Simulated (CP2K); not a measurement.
**GFN1-xTB run of CH2FNOSn (SMILES O=C=[N][SnH2][F])**

What is the energy change on altering one bond length of CH2FNOSn at GFN1-xTB? 

Program for the calculation: CP2K 2026.2.

2 further runs of the same task are left out: 2 set aside as unsound or not needed. Runs told in other sessions of the task aren't counted.

## Step 1: Starting point

The species is CH2FNOSn (7 atoms), meant as a singlet with charge 0. As SMILES, `O=C=[N][SnH2][F]`. Geometry: relaxed at PBE0-D4/def2-TZVP. This is one conformer, not always the lowest.

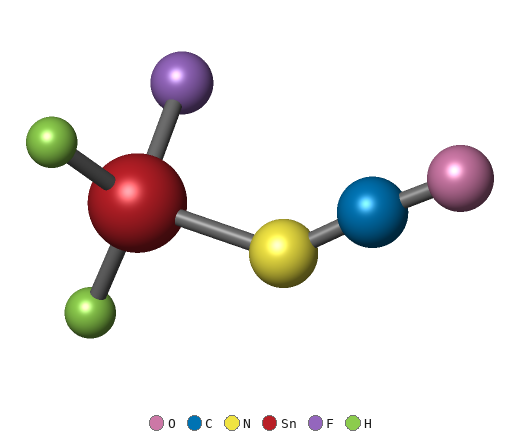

The structure, seen from a chosen angle (oxygen pink, carbon blue, nitrogen yellow, tin red, fluorine purple, hydrogen green).

## Step 2: A single-point energy at GFN1-xTB

Contents of mol.inp:

```
&global
   project_name mol
   run_type ENERGY
   print_level MEDIUM
&end
&force_eval
   method Quickstep
   &dft
      charge 0
      multiplicity 1
      &qs
         method XTB
         eps_default 1.0E-10
         &xtb
            gfn_type TBLITE
            &tblite
               method GFN1
            &end
            check_atomic_charges F
         &end
      &end
      &poisson
         periodic NONE
         poisson_solver ANALYTIC
      &end
      &scf
         scf_guess ATOMIC
         eps_scf 1.0E-06
         max_scf 150
         added_mos 8
         &diagonalization
            algorithm STANDARD
         &end
         &mixing
            method DIRECT_P_MIXING
            alpha 0.4
         &end
         &smear ON
            method FERMI_DIRAC
            electronic_temperature [K] 300
         &end
      &end
      &print
         &moments
            periodic F
            reference COM
            max_moment 1
         &end
         &mo ON
            energies T
            occupation_numbers T
            ndigits 6
            &each
               qs_scf 0
            &end
            add_last NUMERIC
         &end
         &hirshfeld OFF
         &end
      &end
   &end
   &subsys
      &cell
         abc [angstrom] 14.6 16.6 14.9
         periodic NONE
      &end
      &coord
         O     -0.221700    -2.869300    -0.931600
         C     -0.121500    -1.906800    -0.283800
         N     -0.020900    -0.958200     0.449400
         Sn     0.157400     1.031600     0.318500
         F     -0.877100     1.510000    -1.220100
         H     -0.618600     1.696100     1.665200
         H      1.763800     1.428500    -0.043200
      &end
      &topology
         &center_coordinates
         &end
      &end
   &end
&end
```

Run with:

```sh
OMP_NUM_THREADS=1 cp2k.psmp -i mol.inp -o mol.out
```

The program printed:

```text
CP2K| version string:                                       CP2K version 2026.2
[...]
 GLOBAL| Method name                                                        CP2K
[...]
 GLOBAL| Run type                                                         ENERGY
[...]
                             - Atoms:                                          7
[...]
                             - Spherical basis functions:                     29
[...]
 Number of electrons:                                                         28
[...]
  *** SCF run converged in    12 steps ***
[...]
  Fermi energy:                                                -0.30941660407009
[...]
 TB_DIPOLE| Moment [Debye]          2.28266573       3.47897197       3.45584490
 TB_DIPOLE| Derivative [a.u.]       0.00000000       0.00000000       0.00000000
[...]
 ENERGY| Total FORCE_EVAL ( QS ) energy [hartree]            -18.718177362820366
[...]
```

Run time: 0.8 s. Hardware: 1 thread of AMD EPYC 9R45 (Zen 5), shared host; peak memory 0.19 GiB.

## Step 3: The distorted shape at the same level

Contents of run.inp:

```
&GLOBAL
   PROJECT_NAME run
   RUN_TYPE ENERGY
   PRINT_LEVEL MEDIUM
&END GLOBAL

&FORCE_EVAL
   METHOD QUICKSTEP
   &DFT
      &QS
         METHOD XTB
         EPS_DEFAULT 1.0E-10
         &XTB
            GFN_TYPE TBLITE
            &TBLITE
               METHOD GFN1
            &END TBLITE
            CHECK_ATOMIC_CHARGES F
         &END XTB
      &END QS
      ! isolated system
      &POISSON
         PERIODIC NONE
         POISSON_SOLVER ANALYTIC
      &END POISSON
      ! self-consistent field
      &SCF
         SCF_GUESS ATOMIC
         EPS_SCF 1.0E-06
         MAX_SCF 150
         ADDED_MOS 8
         &DIAGONALIZATION
            ALGORITHM STANDARD
         &END DIAGONALIZATION
         &MIXING
            METHOD DIRECT_P_MIXING
            ALPHA 0.4
         &END MIXING
         &SMEAR ON
            METHOD FERMI_DIRAC
            ELECTRONIC_TEMPERATURE [K] 300
         &END SMEAR
      &END SCF
      &PRINT
         &MOMENTS
            PERIODIC F
            REFERENCE COM
            MAX_MOMENT 1
         &END MOMENTS
         &MO ON
            ENERGIES T
            OCCUPATION_NUMBERS T
            NDIGITS 6
            &EACH
               QS_SCF 0
            &END EACH
            ADD_LAST NUMERIC
         &END MO
         &HIRSHFELD OFF
         &END HIRSHFELD
      &END PRINT
   &END DFT
   &SUBSYS
      ! vacuum box
      &CELL
         ABC 14.8 16.6 15.1
         PERIODIC NONE
      &END CELL
      &COORD
         O     -0.066518    -2.941063    -0.700799
         C      0.033682    -1.978563    -0.052999
         N      0.134282    -1.029963     0.680201
         Sn     0.312582     0.959837     0.549301
         F     -0.877100     1.510000    -1.220100
         H     -0.463418     1.624337     1.896001
         H      1.918982     1.356737     0.187601
      &END COORD
      &TOPOLOGY
         &CENTER_COORDINATES
         &END CENTER_COORDINATES
      &END TOPOLOGY
   &END SUBSYS
&END FORCE_EVAL
```

Run with:

```sh
OMP_NUM_THREADS=1 cp2k.psmp run.inp > run.out
```

The program printed:

```text
CP2K| version string:                                       CP2K version 2026.2
[...]
 GLOBAL| Method name                                                        CP2K
[...]
 GLOBAL| Run type                                                         ENERGY
[...]
                             - Atoms:                                          7
[...]
                             - Spherical basis functions:                     29
[...]
 Number of electrons:                                                         28
[...]
  *** SCF run converged in    14 steps ***
[...]
  Fermi energy:                                                -0.35346606519141
[...]
 TB_DIPOLE| Moment [Debye]          2.85788221       2.94909177       4.28116476
 TB_DIPOLE| Derivative [a.u.]       0.00000000       0.00000000       0.00000000
[...]
 ENERGY| Total FORCE_EVAL ( QS ) energy [hartree]            -18.701027775338712
[...]
```

Wall time 0.8 s (1 thread of AMD EPYC 9R45 (Zen 5), shared host); peak memory 0.19 GiB.

## Step 4: Outcome

At GFN1-xTB:

```
                                                          quantity         value
                                         first shape: total energy  -18.71818 Eh
            first shape: dipole moment (from atomic charges alone)        5.41 D
                                          first shape: HOMO energy     -12.72 eV
                                          first shape: LUMO energy      -7.52 eV
                                        first shape: HOMO–LUMO gap       5.20 eV
                                    first shape: dispersion energy  -5.25 kJ/mol
                                     distorted shape: total energy  -18.70103 Eh
        distorted shape: dipole moment (from atomic charges alone)        5.93 D
                                      distorted shape: HOMO energy     -12.92 eV
                                      distorted shape: LUMO energy      -8.72 eV
                                    distorted shape: HOMO–LUMO gap       4.20 eV
                                distorted shape: dispersion energy  -5.19 kJ/mol
energy change with the Sn4–F5 bond stretched from 1.915 to 2.202 Å      0.467 eV
```

**Reading.** With the Sn4–F5 bond stretched from 1.915 to 2.202 Å the energy rises by 0.47 eV (45.0 kJ/mol). The first shape isn't relaxed at this level, so the change isn't measured from a minimum. The dipole (first shape) comes from point charges on the atoms alone, without atomic dipoles, so it is partial. The dipole (distorted shape) comes from point charges on the atoms alone, without atomic dipoles, so it is partial.
